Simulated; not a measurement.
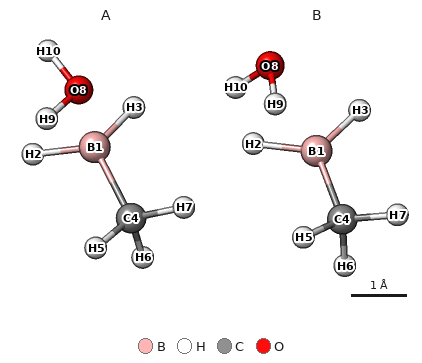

Two geometries of CH7BO, drawn at one scale. One is the start of a relaxation, the other its converged end. The picture is a ball-and-stick view, seen from a free direction.

Method: RKS PBE-D4/6-31G*. Set-up: no spin polarisation; force threshold 0.03 eV/Å; at most 50 steps.

Question: Which of the two is the end point?

Answer: Structure A is the relaxed one. The run was meant to prepare an end point of a later path (reaction) calculation, from a guessed geometry; whether the relaxed structure still is that end point isn't judged here. Over 14 accepted moves (16 points after the start) the energy falls by 10.4 kcal/mol. Largest force component: 0.75 eV/Å at the start, 0.0095 eV/Å at the end. The line search rejected the trial steps at points 6, 9 of the run, counted from 0. The atom that moves furthest after the best rigid fit is H10 (0.80 Å). By element the largest moves are H 0.80 Å, O 0.63 Å, B 0.32 Å, C 0.07 Å. Some distances before and after: B1–O8 2.596 → 1.756 Å, B1–C4 1.571 → 1.598 Å, B1–H2 1.202 → 1.224 Å, O8–H10 0.997 → 0.981 Å. Bond angles that change, for instance: H3–B1–C4 121.4° → 117.3°, H2–B1–C4 120.4° → 116.4°, H2–B1–H3 117.3° → 114.4°.

Time and hardware: the PBE-D4/6-31G* relaxation behind this (10 atoms in its input) took 30 s on one thread of Arm Neoverse V2, with a peak memory of 0.12 GiB. Launch command: `dft run input.yaml --threads 1 --pin off --max-ram 2048MiB --backend cpu --events-out ev --progress --plain --runs-dir out`. The host was shared, so the time is rough. The program was a development build.
